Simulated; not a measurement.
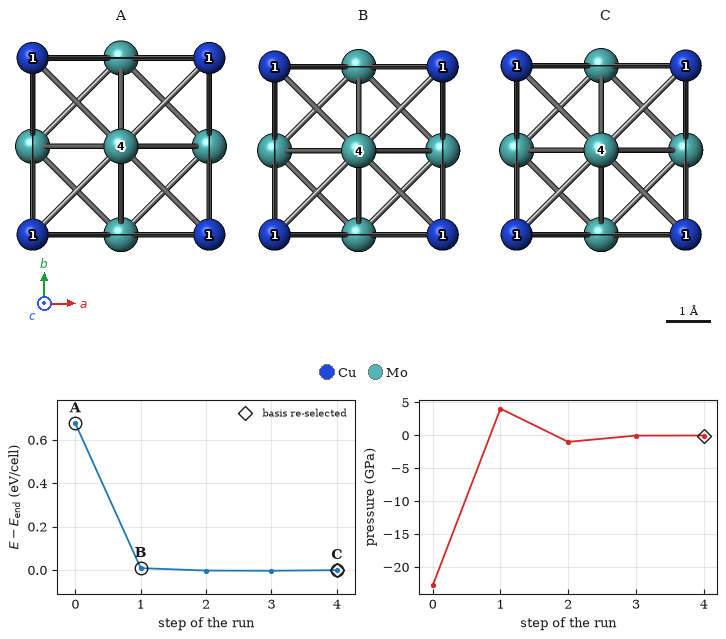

Frames of a relaxation of solid CuMo$_{3}$ (a generated structure, set up in Pm-3m) (coarse preliminary run), marked on the history of the run. A ball-and-stick model of the cell of the calculation, seen along the c axis.

These are results of DFT PBE, scalar-relativistic, plane waves, PAW, not measurements. Set-up: plane-wave cutoff 420 eV; k-point mesh 4 × 4 × 4; occupations gaussian; smearing width 0.1 eV; no spin polarisation; cell and atoms relaxed; force threshold 0.04 eV/Å; at most 70 steps.

What happens along the run?

Over 3 accepted moves (4 points after the start) the energy falls by 0.677 eV per cell of the calculation. All forces vanish by symmetry, so only the cell relaxes. Pressure: −22.78 GPa at the start and −0.02 GPa at the end. The SCF was repeated once at an unchanged geometry on a basis and grid sized afresh for the cell, which shifted the energy by 2.8 meV per cell of the calculation at most. The atoms keep their places relative to the cell (all moves are under 0.005 Å). The volume changes by −12.4 %, with a = b = c 4.076 → 3.900 Å (−4.3 %). Among the contacts that change: Cu–Mo 2.882 → 2.757 Å, Mo–Mo 2.882 → 2.757 Å. The space group stays Pm-3m (No. 221). Energy changes below include the shifts from bases selected anew. From step 0 to 1: volume −13.9 %, energy −0.667 eV per cell of the calculation. From step 1 to 4: volume +1.7 %, energy −9.4 meV per cell of the calculation.

Limits of the set-up: the k-point mesh may be coarse for a cell with partly filled bands.

The PBE cell relaxation behind this (4 atoms in its input) took 8.9 s of wall time on one thread of Arm Neoverse V1, with a peak memory of 0.33 GiB. Command: `dft run input.yaml --threads 1 --pin off --max-ram 2560MiB --backend cpu --events-out ev --progress --plain --runs-dir out`. The host was shared, and the program was a development build.
